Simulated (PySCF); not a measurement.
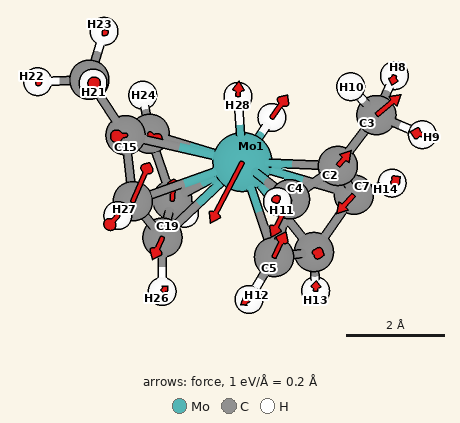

Starting geometry of C12H16Mo with the computed forces as red arrows. The picture is a ball-and-stick view, seen at a tilt.

The start comes from GFN2-xTB. Its atoms were then displaced at random by about 0.03 Å.

Method: PBE0-D3(BJ)/def2-SVP geometry optimisation, gas phase (PySCF). 

Is this structure relaxed? If not, where do the atoms go?

Answer. It isn't relaxed: the largest force vector, on the Mo atom, is 7.99 eV/Å. The final displacements have little in common with the starting forces (cosine between the two patterns 0.09). The largest moves after the best rigid fit, 0.77 Å, are those of H atoms. By element the largest moves are H 0.77 Å, C 0.57 Å, Mo 0.39 Å. Some distances before and after: C–Mo 2.466 → 2.267 Å, H–Mo 1.503 → 1.676 Å, C–Mo 2.463 → 2.339 Å, C–Mo 2.362 → 2.257 Å. Bond angles that change, for instance: Mo–C–H 136.4° → 124.0°, Mo–C–H 134.2° → 122.1°, Mo–C–H 131.6° → 122.1°. Over 22 geometry steps the energy falls by 59.8 kcal/mol. Cost: 9.1 min on 2 threads of AMD EPYC 9R45 96-Core Processor, on a shared host.
